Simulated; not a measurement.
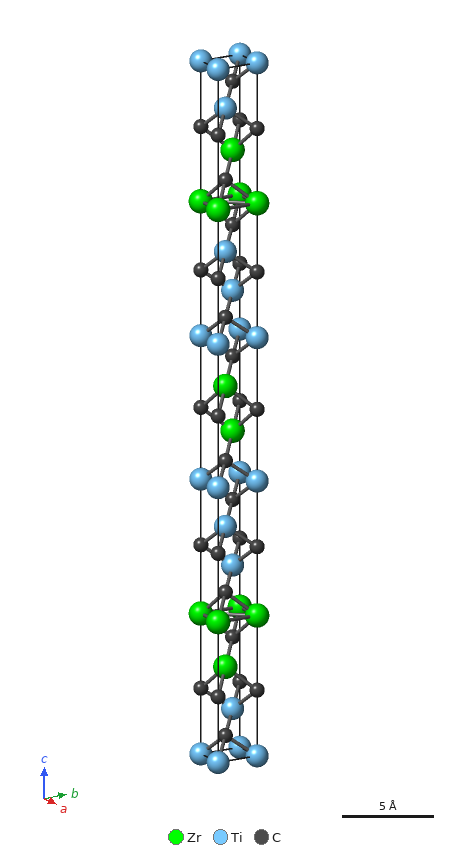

Structure drawing (ball-and-stick), viewed slightly off an axis. The frame is the conventional unit cell; atoms at its boundary are shown with their periodic copies.

Zr₂Ti₃C₅, space group R-3m (No. 166), a = 3.184 Å, b = 3.184 Å, c = 38.760 Å, α = 90.00°, β = 90.00°, γ = 120.00°. Origin of the cell: a structure type filled with these elements by a generator (whether the compound takes this form wasn't checked). Earlier steps of the study, as a rule a relaxation of our own, may have changed the cell and positions, so they can lie some per cent off the listed ones. A calculation with the program used it as input.

This one geometry was computed with an electronic-structure code (DFT, plane waves, PAW) at three levels of theory: r2SCAN, PBE and LDA.

Question: Which level gives the highest pressure at this volume, and what does that say about its equilibrium volume?

Answer: Highest: r2SCAN (-0.3 GPa) and PBE (0.0 GPa), which points to the largest equilibrium volume. Lowest, with the smallest volume: LDA (-11.3 GPa). Levels within 0.5 GPa of each other can't be told apart.

Question: How does the band gap change with the level of theory?

Answer: All levels give a metal.

Question: Collect the results in a table.

Answer:
| level | cutoff (eV) | k-mesh of the run's cell | gap (eV) | pressure (GPa) |
| --- | --- | --- | --- | --- |
| r2SCAN | 500 | 12×12×12 | metal | -0.3 |
| PBE | 420 | 12×12×12 | metal | 0.0 |
| LDA | 420 | 12×12×12 | metal | -11.3 |

Gaps are taken on the k-mesh, the band path or extra points of each run.

Wall-clock times with 10 atoms in the input: LDA single point, 2.4 min; PBE single point, 2.5 min; r2SCAN single point, 3.7 min. They ran on 4 threads of Intel Xeon at 2.5 GHz (Skylake/Cascade Lake). Launch command: `dft run input.yaml --threads 4 --pin off --max-ram 8192MiB --backend cpu --events-out ev --progress --plain --runs-dir out`. Each time covers all that its run computed. The hosts were shared, and the program was a development build.
